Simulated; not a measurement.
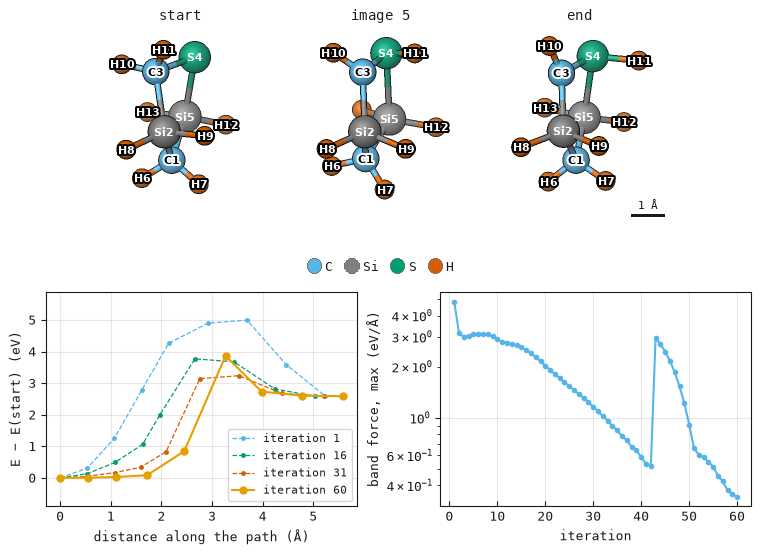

A nudged-elastic-band calculation for C₂H₈SSi₂. Images are numbered from 0 (start) to 8 (end). The plot follows the band through its iterations. Style: ball-and-stick. Shown from a free direction.

The calculation used an electronic-structure code, RKS B3LYP-D4/def2-SVP. Run with 7 movable images; climbing image; force threshold 0.05 eV/Å; iteration limit 60; optimiser FIRE; largest step 0.02 Å; starting path through a guess of the saddle point.

Judge this run.

Answer. The result isn't final. The band hadn't converged when the run stopped after 60 iterations. The largest component of the band force went from 4.8 to 0.34 eV/Å. The barrier read from it is provisional, though the highest image hardly moved in the last two iterations. The step length is far from the usual. The first iteration put the highest image at 4.99 eV. The highest point, image 5, lies 3.86 eV above the start and 1.28 eV above the end; the end is at +2.58 eV relative to the start.

Cost: 10 min on 2 threads of AMD EPYC 9B45 (Zen 5), on a shared host, peak memory 0.32 GiB.
